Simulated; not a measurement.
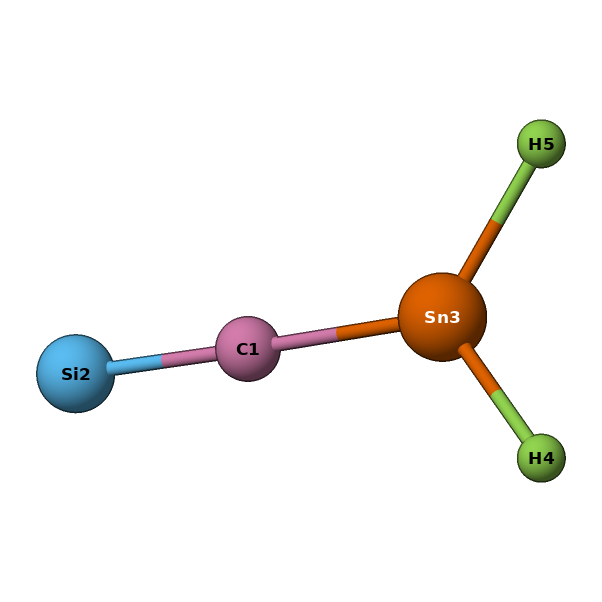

The geometry was computed by an optimisation with PBE0-D4/def2-TZVP. No frequency run is at hand to confirm it as a minimum.

### Describe the coordination of atom 3.

Sn3 has 3 neighbours (C1 at 1.94, H4 at 1.71, H5 at 1.71 Å); the arrangement is trigonal planar.

### Describe the coordination of atom 1.

C1 has 2 neighbours (Si2 at 1.67, Sn3 at 1.94 Å); the arrangement is linear.

Run time: the PBE0-D4/def2-TZVP run behind this (5 atoms in its input) took 14 s (wall time) on 2 threads of Arm Neoverse V2. The host was shared, so the time is rough. The program was a development build.
